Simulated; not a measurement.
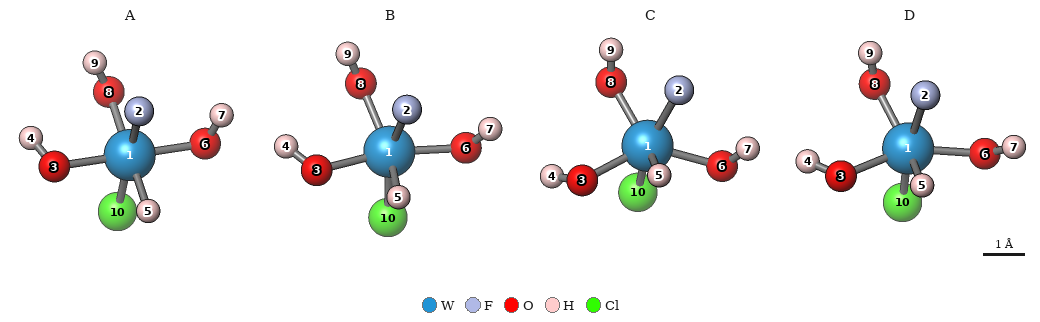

4 geometries from one relaxation of WH4O3ClF, in shuffled order. A ball-and-stick model, seen face on.

The run prepares the start of a later molecular dynamics calculation, from a guessed geometry.

All numbers below come from RKS PBE/def2-SVP. (no spin polarisation; force threshold 0.02 eV/Å; at most 40 steps)

Order the frames from highest to lowest energy.

A, B, D, C. They are steps 0, 4, 8, 28, at +126.8 kJ/mol, +14.0 kJ/mol, +5.33 kJ/mol relative to the last. The atom that moves furthest after the best rigid fit is H5 (1.01 Å). By element the largest moves are H 1.01 Å, F 0.88 Å, O 0.58 Å, Cl 0.54 Å, W 0.28 Å. Some distances before and after: W1–F2 1.850 → 1.939 Å, W1–Cl10 2.390 → 2.334 Å, W1–O3 1.940 → 1.911 Å, O3–H4 1.010 → 0.983 Å. Among the angles between lasting bonds that change: H5–W1–O8 180.0° → 135.8°, O3–W1–O6 180.0° → 136.2°, O6–W1–O8 90.0° → 129.2°. The energy falls by 126.8 kJ/mol in 24 accepted moves (28 points after the start). The largest force component goes from 4.4 to 0.0091 eV/Å. The line search rejected the trial steps at points 10, 16, 18, 21 of the run, counted from 0.

The PBE/def2-SVP relaxation behind this (10 atoms in its input) took 59 s of wall time on 4 threads of Arm Neoverse V1, with a peak memory of 0.19 GiB. Launch command: `dft run input.yaml --threads 4 --pin off --max-ram 5120MiB --backend cpu --events-out ev --progress --plain --runs-dir out`. The host was shared with other jobs. The program was a development build.
